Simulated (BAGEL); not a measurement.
**C3H8O2 (1,2-propanediol) at B3LYP/6-31G(d) (density fitting with cc-pvqz-jkfit, spherical functions)**

What is the energy change on altering one bond length of C3H8O2 (1,2-propanediol) at B3LYP/6-31G* (density fitting with cc-pvqz-jkfit, spherical functions)? 

Program for the calculation: BAGEL 1.2.2.

### 1 The system as given

C3H8O2 has 13 atoms, charge 0, and is taken as a singlet. SMILES: `CC(O)CO`. The coordinates come from a PBE0-D4/def2-TZVP relaxation. This is one conformer, not always the lowest.

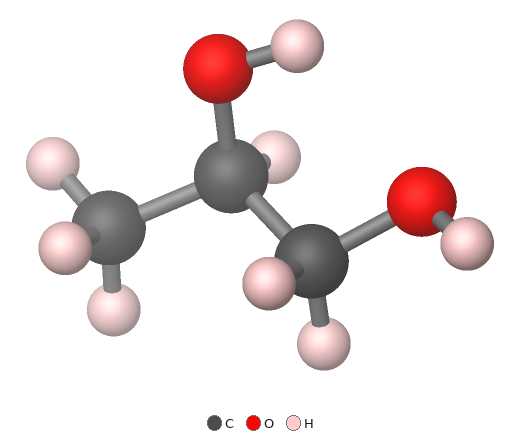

Viewed from a chosen angle; carbon dark grey, oxygen red, hydrogen pink.

### 2 The energy at B3LYP/6-31G(d) (density fitting with cc-pvqz-jkfit, spherical functions)

Input file dft.json:

```json
{ "bagel": [

{
  "title": "molecule",
  "basis": "6-31gs.json",
  "df_basis": "cc-pvqz-jkfit",
  "angstrom": "true",
  "geometry": [
    { "atom": "C", "xyz": [   -1.436080,    0.479960,    0.609470 ] },
    { "atom": "C", "xyz": [   -0.120920,    0.522270,   -0.129310 ] },
    { "atom": "O", "xyz": [    0.781700,    1.306260,    0.620850 ] },
    { "atom": "C", "xyz": [    0.453850,   -0.861130,   -0.342780 ] },
    { "atom": "O", "xyz": [    1.701200,   -0.694950,   -0.995320 ] },
    { "atom": "H", "xyz": [   -1.813330,    1.492590,    0.757890 ] },
    { "atom": "H", "xyz": [   -1.307260,    0.018410,    1.591510 ] },
    { "atom": "H", "xyz": [   -2.181870,   -0.086910,    0.047700 ] },
    { "atom": "H", "xyz": [   -0.271620,    0.976190,   -1.121730 ] },
    { "atom": "H", "xyz": [    1.649140,    1.172880,    0.222610 ] },
    { "atom": "H", "xyz": [    0.582560,   -1.347000,    0.633390 ] },
    { "atom": "H", "xyz": [   -0.233470,   -1.464090,   -0.950720 ] },
    { "atom": "H", "xyz": [    2.196100,   -1.514510,   -0.943540 ] }
  ]
},
{
  "title": "ks",
  "xc_func": "b3lyp"
},
{
  "title": "print",
  "file": "orbitals.molden",
  "orbitals": "true"
}

]}
```

The basis set 6-31G* is read from a file made from the Basis Set Exchange's data (not shown).

The run is started by

```bash
BAGEL_NUM_THREADS=1 BAGEL dft.json > dft.out
```

The program printed:

```text
* using 1 threads per process

  ===============================================================
  ===============================================================

  *** Geometry ***

  { "atom" : "C", "xyz" : [     -2.713798,      0.906993,      1.151731 ] },
  { "atom" : "C", "xyz" : [     -0.228506,      0.986947,     -0.244360 ] },
  { "atom" : "O", "xyz" : [      1.477199,      2.468474,      1.173236 ] },
  { "atom" : "C", "xyz" : [      0.857652,     -1.627300,     -0.647760 ] },
  { "atom" : "O", "xyz" : [      3.214802,     -1.313265,     -1.880882 ] },
  { "atom" : "H", "xyz" : [     -3.426697,      2.820586,      1.432205 ] },
  { "atom" : "H", "xyz" : [     -2.470363,      0.034790,      3.007518 ] },
  { "atom" : "H", "xyz" : [     -4.123137,     -0.164236,      0.090140 ] },
  { "atom" : "H", "xyz" : [     -0.513287,      1.844732,     -2.119762 ] },
  { "atom" : "H", "xyz" : [      3.116423,      2.216422,      0.420672 ] },
  { "atom" : "H", "xyz" : [      1.100879,     -2.545461,      1.196934 ] },
  { "atom" : "H", "xyz" : [     -0.441194,     -2.766729,     -1.796600 ] },
  { "atom" : "H", "xyz" : [      4.150028,     -2.862009,     -1.783032 ] },

  Number of auxiliary basis functions:      938

  Since a DF basis is specified, we compute 2- and 3-index integrals:
    o Being stored without compression. Storage requirement is 0.055 GB

  Number of basis functions:       86
  Number of electrons      :       42

    * METHOD: MOLECULE                             0.92

  *** Kohn-Sham DFT ***

    * Removing 27153 points whose weight is below 1.00e-10
    * Grid points: 166625

  === Nuclear Repulsion ===
   196.0583213068

       - DIIS with orbital gradients will be used.

  === KS iteration (b3lyp / 6-31gs.json) ===
      0       -225.79235261          0.15138820           0.53
      1       -145.83297002          0.23178124           0.51
      2       -171.87981125          0.20448109           0.51
      3       -242.47264081          0.16966637           0.51
      4       -260.01825293          0.11683292           0.52
      5       -267.57528812          0.05529597           0.52
      6       -268.92550482          0.03573999           0.52
      7       -269.52236227          0.00874618           0.53
      8       -269.55163866          0.00288926           0.52
      9       -269.55502728          0.00058339           0.52
     10       -269.55518982          0.00015224           0.52
     11       -269.55519999          0.00005744           0.53
     12       -269.55520156          0.00001253           0.53
     13       -269.55520163          0.00000315           0.53
     14       -269.55520163          0.00000144           0.53
     15       -269.55520163          0.00000023           0.53
     16       -269.55520163          0.00000012           0.53
     17       -269.55520163          0.00000004           0.53
     18       -269.55520163          0.00000001           0.53
    * SCF iteration converged.

    * Permanent dipole moment:
           (   -0.081329,     0.928559,     0.214865) a.u.

    * METHOD: KS                                  10.99

    * METHOD: PRINT                                0.01

  ===============================================================
```

It took 12 s on 1 thread of Arm Neoverse V2, shared host; peak memory 0.67 GiB.

### 3 The distorted shape

Input file input.json:

```json
{ "bagel": [

{
  "title": "molecule",
  "basis": "6-31gs.json",
  "df_basis": "cc-pvqz-jkfit",
  "angstrom": true,
  "geometry": [
    { "atom": "C", "xyz": [      -1.539054,       0.868678,      -0.171510 ] },
    { "atom": "C", "xyz": [      -0.223894,       0.910988,      -0.910290 ] },
    { "atom": "O", "xyz": [       0.678726,       1.694978,      -0.160130 ] },
    { "atom": "C", "xyz": [       0.350876,      -0.472412,      -1.123760 ] },
    { "atom": "O", "xyz": [       1.598226,      -0.306232,      -1.776300 ] },
    { "atom": "H", "xyz": [      -1.916304,       1.881308,      -0.023090 ] },
    { "atom": "H", "xyz": [      -1.410234,       0.407128,       0.810530 ] },
    { "atom": "H", "xyz": [      -2.284844,       0.301808,      -0.733280 ] },
    { "atom": "H", "xyz": [      -0.374594,       1.364908,      -1.902710 ] },
    { "atom": "H", "xyz": [       1.546166,       1.561598,      -0.558370 ] },
    { "atom": "H", "xyz": [       0.582560,      -1.347000,       0.633390 ] },
    { "atom": "H", "xyz": [      -0.336444,      -1.075372,      -1.731700 ] },
    { "atom": "H", "xyz": [       2.093126,      -1.125792,      -1.724520 ] }
  ]
},

{ "title": "ks", "xc_func": "b3lyp" },

{ "title": "print", "file": "orbitals.molden", "orbitals": true }

]}
```

The basis set 6-31G* is read from a file made from the Basis Set Exchange's data (not shown).

The run is started by

```bash
BAGEL_NUM_THREADS=1 BAGEL input.json > input.out
```

The program printed:

```text
* using 1 threads per process

  ===============================================================
  ===============================================================

  *** Geometry ***

  { "atom" : "C", "xyz" : [     -2.908391,      1.641564,     -0.324107 ] },
  { "atom" : "C", "xyz" : [     -0.423098,      1.721518,     -1.720199 ] },
  { "atom" : "O", "xyz" : [      1.282606,      3.203044,     -0.302602 ] },
  { "atom" : "C", "xyz" : [      0.663060,     -0.892729,     -2.123599 ] },
  { "atom" : "O", "xyz" : [      3.020209,     -0.578695,     -3.356721 ] },
  { "atom" : "H", "xyz" : [     -3.621290,      3.555157,     -0.043634 ] },
  { "atom" : "H", "xyz" : [     -2.664956,      0.769360,      1.531680 ] },
  { "atom" : "H", "xyz" : [     -4.317729,      0.570334,     -1.385698 ] },
  { "atom" : "H", "xyz" : [     -0.707880,      2.579302,     -3.595601 ] },
  { "atom" : "H", "xyz" : [      2.921830,      2.950993,     -1.055166 ] },
  { "atom" : "H", "xyz" : [      1.100879,     -2.545461,      1.196934 ] },
  { "atom" : "H", "xyz" : [     -0.635787,     -2.032159,     -3.272439 ] },
  { "atom" : "H", "xyz" : [      3.955435,     -2.127439,     -3.258870 ] },

  Number of auxiliary basis functions:      938

  Since a DF basis is specified, we compute 2- and 3-index integrals:
    o Being stored without compression. Storage requirement is 0.055 GB

  Number of basis functions:       86
  Number of electrons      :       42

    * METHOD: MOLECULE                             0.93

  *** Kohn-Sham DFT ***

    * Removing 26186 points whose weight is below 1.00e-10
    * Grid points: 167592

  === Nuclear Repulsion ===
   193.2110432253

       - DIIS with orbital gradients will be used.

  === KS iteration (b3lyp / 6-31gs.json) ===
      0       -228.92501316          0.14660623           0.55
      1       -170.26899898          0.16191311           0.53
      2       -221.51577293          0.18255049           0.53
      3       -249.71912273          0.11532347           0.53
      4       -256.26449559          0.09827858           0.54
      5       -266.93497884          0.06962342           0.53
      6       -265.28288235          0.07635961           0.53
      7       -245.27215645          0.14259426           0.55
      8       -269.26717485          0.01929604           0.56
      9       -269.31801284          0.01602164           0.56
     10       -269.43016569          0.00395279           0.56
     11       -269.43632813          0.00260078           0.58
     12       -269.44108767          0.00054979           0.57
     13       -269.44124871          0.00012618           0.58
     14       -269.44125551          0.00006926           0.56
     15       -269.44125777          0.00001080           0.56
     16       -269.44125783          0.00000215           0.56
     17       -269.44125783          0.00000057           0.56
     18       -269.44125783          0.00000040           0.57
     19       -269.44125783          0.00000010           0.57
     20       -269.44125783          0.00000004           0.55
     21       -269.44125783          0.00000001           0.56
    * SCF iteration converged.

    * Permanent dipole moment:
           (   -0.097969,     0.609602,     0.768852) a.u.

    * METHOD: KS                                  13.25

    * METHOD: PRINT                                0.01

  ===============================================================
```

Wall time 14 s (1 thread of Arm Neoverse V2, shared host); peak memory 0.67 GiB.

### 4 Results

Level: B3LYP/6-31G* (density fitting with cc-pvqz-jkfit, spherical functions).

```
                                                          quantity          value
                                         first shape: total energy  -269.55520 Eh
                                        first shape: dipole moment         2.43 D
                                          first shape: HOMO energy       -6.94 eV
                                          first shape: LUMO energy        1.79 eV
                                        first shape: HOMO–LUMO gap        8.73 eV
                                     distorted shape: total energy  -269.44126 Eh
                                    distorted shape: dipole moment         2.51 D
                                      distorted shape: HOMO energy       -6.92 eV
                                      distorted shape: LUMO energy       -1.44 eV
                                    distorted shape: HOMO–LUMO gap        5.48 eV
energy change with the C4–H11 bond stretched from 1.098 to 1.976 Å       3.101 eV
```

What this shows: With the C4–H11 bond stretched from 1.098 to 1.976 Å the energy rises by 3.10 eV (72 kcal/mol). The first shape isn't relaxed at this level, so the change isn't measured from a minimum. A restricted reference can't describe the breaking bond well at this length.
